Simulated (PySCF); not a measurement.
**Run report: C6H8O2S, NMR shielding calculation**

C6H8O2S, computed with GIAO PBE0/pcSseg-1 NMR shielding, non-relativistic, gas phase (PySCF 2.14.0).

The geometry comes from this level: GFN2-xTB. Figures and captions count atoms from 1; the log counts them from 0 in places.

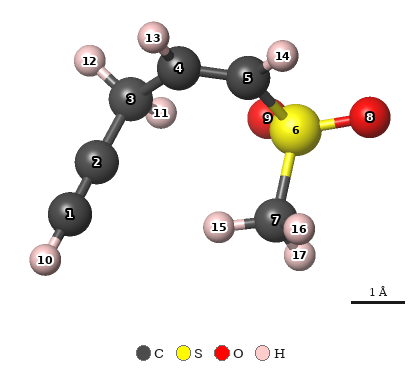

*The structure (ball-and-stick view, seen at a tilt; atoms are numbered from 1 in the order of the input).*

Bond lengths as drawn: C–C 1.20 to 1.50 Å, C–H 1.05 to 1.09 Å, C–S 1.80 to 1.82 Å and O–S 1.44 Å.

**Input file**
```
{"job": {"kind": "nmr", "xc": "PBE0", "basis": "pcSseg-1"}, "charge": 0, "multiplicity": 1}
C      2.230941     1.406300     1.508930
C      1.930718     0.648114     0.632714
C      1.539670    -0.285441    -0.408166
C      0.774663    -1.422993     0.197656
C     -0.541362    -1.518667     0.196080
S     -1.630062    -0.291651    -0.534374
C     -1.608186     1.062981     0.674552
O     -2.951760    -0.852372    -0.564039
O     -1.084666     0.193672    -1.776869
H      2.516059     2.084739     2.256505
H      0.921941     0.229432    -1.147216
H      2.442645    -0.664081    -0.894866
H      1.371066    -2.186236     0.685969
H     -1.087812    -2.333536     0.636482
H     -0.581195     1.365095     0.838732
H     -2.062858     0.696477     1.585390
H     -2.186801     1.880197     0.262285
```

The first line tells a small driver script what to run in PySCF; the rest is the geometry in Å.

Run on 1 CPU thread, shared host.

Run as:
```bash
OMP_NUM_THREADS=1 python <driver script> task.json out
```

**What the program printed**
```
coarse grid: 15272 points
cycle   1  E = -780.9527452849  dE =  2.010e+00  |g| = 1.163e+00  |ddm| = 4.109e+00
cycle   2  E = -780.3380709499  dE =  6.147e-01  |g| = 2.164e+00  |ddm| = 3.196e+00
cycle   3  E = -781.1939765790  dE = -8.559e-01  |g| = 2.169e-01  |ddm| = 2.377e+00
cycle   4  E = -781.2043478148  dE = -1.037e-02  |g| = 7.753e-02  |ddm| = 2.718e-01
cycle   5  E = -781.2055727085  dE = -1.225e-03  |g| = 3.140e-02  |ddm| = 7.324e-02
cycle   6  E = -781.2058034853  dE = -2.308e-04  |g| = 6.598e-03  |ddm| = 2.692e-02
cycle   7  E = -781.2058124299  dE = -8.945e-06  |g| = 2.776e-03  |ddm| = 7.018e-03
final grid: 144392 points
cycle   8  E = -781.2844809041  dE = -2.467e-05  |g| = 1.319e-02  |ddm| = 3.969e-02
cycle   9  E = -781.2844203235  dE =  6.058e-05  |g| = 2.142e-02  |ddm| = 2.998e-02
cycle  10  E = -781.2845157493  dE = -9.543e-05  |g| = 3.278e-03  |ddm| = 1.959e-02
cycle  11  E = -781.2845181131  dE = -2.364e-06  |g| = 6.308e-04  |ddm| = 2.712e-03
cycle  12  E = -781.2845181945  dE = -8.143e-08  |g| = 2.229e-04  |ddm| = 6.864e-04
cycle  13  E = -781.2845182051  dE = -1.062e-08  |g| = 5.970e-05  |ddm| = 1.949e-04
cycle  14  E = -781.2845182058  dE = -7.249e-10  |g| = 2.287e-05  |ddm| = 6.262e-05
```

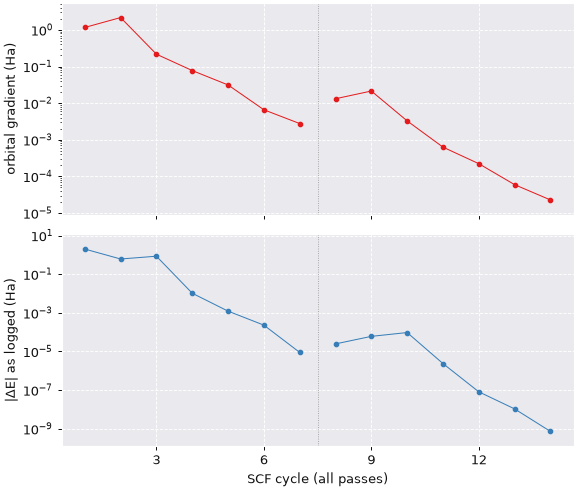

*Convergence of the self-consistent field: orbital gradient and size of the energy change against the SCF cycle. The dotted line marks the change from a coarse to the final integration grid.*

The first 7 cycles use a coarse grid, the final grid takes over at cycle 8, and the field converges after 14 cycles in all.

```
converged SCF energy = -781.2845182058

GIAO shielding tensors (ppm)
atom      isotropic    diamagn.    paramagn.     s11        s22        s33       span
  0 C      109.575     256.697    -147.122     36.374     39.331    253.020    216.646
  1 C      101.585     267.207    -165.622      2.653      9.283    292.819    290.166
  2 C      169.295     247.529     -78.233    150.399    170.724    186.762     36.363
  3 C       38.418     257.439    -219.022    -81.836     36.430    160.659    242.495
  4 C       41.258     262.998    -221.740    -48.100     66.769    105.103    153.203
  5 S      210.723    1051.042    -840.319     53.886    202.825    375.459    321.574
  6 C      135.435     257.125    -121.690    108.658    112.510    185.138     76.480
  7 O      114.912     395.301    -280.389     62.111     84.463    198.162    136.050
  8 O      116.045     402.805    -286.760     71.105     98.497    178.533    107.428
  9 H       30.203      33.882      -3.679     24.880     25.181     40.547     15.667
 10 H       26.206      29.964      -3.758     20.312     24.151     34.155     13.843
 11 H       28.915      26.889       2.026     24.193     26.901     35.651     11.459
 12 H       24.913      30.457      -5.544     22.531     24.801     27.407      4.876
 13 H       25.316      32.006      -6.689     23.473     24.510     27.967      4.494
 14 H       28.236      33.848      -5.612     23.559     27.791     33.360      9.801
 15 H       29.162      31.060      -1.898     26.418     27.528     33.541      7.123
 16 H       28.816      29.389      -0.574     26.260     26.875     33.312      7.052
```

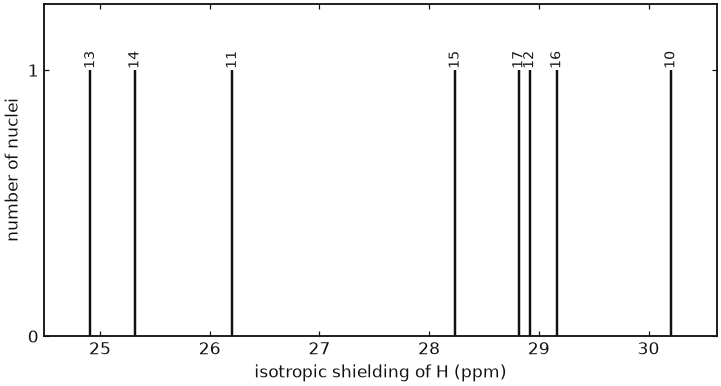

*Isotropic shieldings of the hydrogen nuclei in this fixed geometry, labelled by atom number; shielding grows to the right, so chemical shift grows to the left.*

The least shielded is H13 (24.9 ppm), the most shielded H10 (30.2 ppm).

**Summary**

```json
{"quantity": "outcome", "value": "converged"}
{"quantity": "total energy", "value": "−781.284518 hartree"}
{"quantity": "HOMO", "value": "−8.08 eV"}
{"quantity": "LUMO", "value": "−1.35 eV"}
{"quantity": "dipole moment", "value": "4.63 D"}
{"quantity": "isotropic shielding, C", "value": "38.4 to 169.3 ppm"}
{"quantity": "isotropic shielding, S", "value": "210.7 ppm"}
{"quantity": "isotropic shielding, O", "value": "114.9 to 116.0 ppm"}
{"quantity": "isotropic shielding, H", "value": "24.9 to 30.2 ppm"}
{"quantity": "wall time", "value": "39 s"}
{"quantity": "peak memory", "value": "0.89 GiB"}
```

Hardware used: one thread of Intel Xeon at 2.6 GHz. The machine was shared with other jobs.
